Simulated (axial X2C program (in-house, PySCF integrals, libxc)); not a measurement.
# Relativistic diatomic calculation, with input and output: AtO

AtO, single determinant with Ω = 1/2 (not the lowest found). Computed at this level: PBE0, two-component X2C with atomic mean-field Coulomb and Gaunt terms, At dyall-cv3z, O dyall-av3z (cores contracted) (axial X2C program (in-house, PySCF integrals, libxc)).

## Results in brief

```
                 quantity                       value
                  outcome                   converged
           bond length rₑ                     2.044 Å
                       ωₑ                  512.9 cm⁻¹
    energy at the minimum        −22959.84142 hartree
depth below the fragments                     1.41 eV
                 hardware  2 CPU threads, shared host
                wall time        12 s (CPU time 24 s)
```

## Input file
```
{"zs": [85, 8], "q": 0, "bas": ["dyall-cv3z", "dyall-av3z"], "levels": ["PBE0", "HF", "B3LYP", "PBE", "PBE50"], "cc": true, "r0": 2.1, "thr": -2.0, "nmax": 140}
```

The line is the task of a batch: nuclear charges, charge, bases, the levels to run, a first guess of the distance and further settings. This report covers PBE0 with spin-orbit coupling. The log is that of the reference distance 1.977 Å, started from orbitals converged before.

Launched within a batch (the task file carries these settings):
```bash
python <driver script> task.json out
```

## The program's output
```
two-component X2C + atomic mean field  PBE0
basis functions 202  fitting functions 1102  grid points 5078
iter        total energy     max residual
   1     -22959.840100530     1.40e-05
   2     -22959.840100541     1.09e-05
   3     -22959.840100543     1.16e-05
   4     -22959.840100547     5.16e-06
   5     -22959.840100548     1.60e-06
converged
one-electron -31670.98019061  Coulomb 8981.69462823  exact exchange -105.73896217  xc functional -323.85398092  nuclear repulsion 182.01340588  atomic mean-field constant -22.97500096
```

## The points of the curve

| R (Å) | E (hartree) | dipole (D; origin at the first atom, positive when the second is positive) | highest filled (eV) | lowest empty (eV) |
| --- | --- | --- | --- | --- |
| 1.858 | −22959.828628 | −2.41 | −6.11 | −4.60 |
| 1.918 | −22959.836154 | −2.46 | −6.22 | −4.59 |
| 1.977 | −22959.840101 | −2.50 | −6.33 | −4.55 |
| 2.046 | −22959.841421 | −2.57 | −6.44 | −4.49 |
| 2.115 | −22959.840218 | −2.64 | −6.54 | −4.40 |
| 2.204 | −22959.836161 | −2.77 | −6.66 | −4.28 |

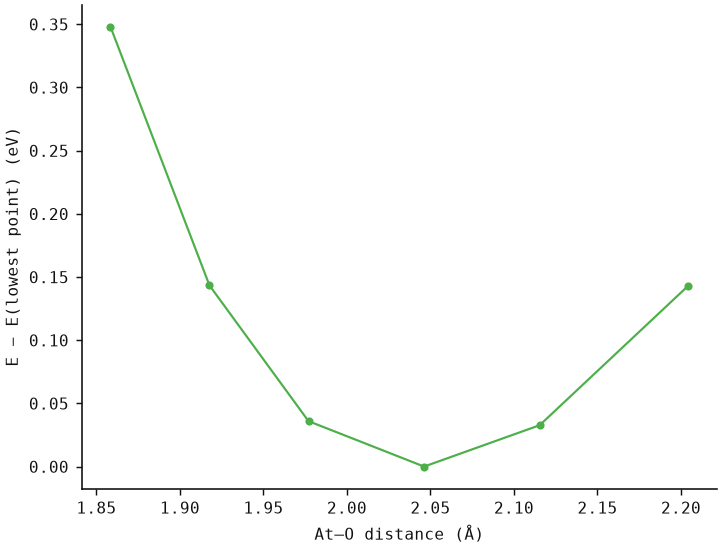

Figure 1. Energy at 6 bond lengths, for one set of occupations held fixed; the line joins the points. A polynomial of degree 4 through 6 points gives rₑ = 2.044 Å, ωₑ = 512.9 cm⁻¹, ωₑxₑ = 2.6 cm⁻¹ and Bₑ = 0.2716 cm⁻¹. The minimum lies 1.41 eV below At + O, each computed as one determinant at the same level.

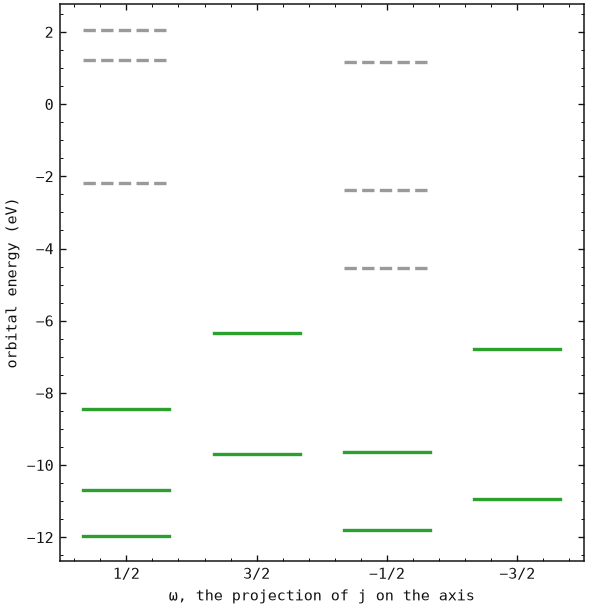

Figure 2. Orbital energies near the frontier at 1.98 Å, filled (solid) and empty (dashed). The highest filled spinor (3/2; 71 % At p, 22 % O p) lies at −6.33 eV, the lowest empty one (−1/2; 75 % O p, 17 % At p) at −4.55 eV.
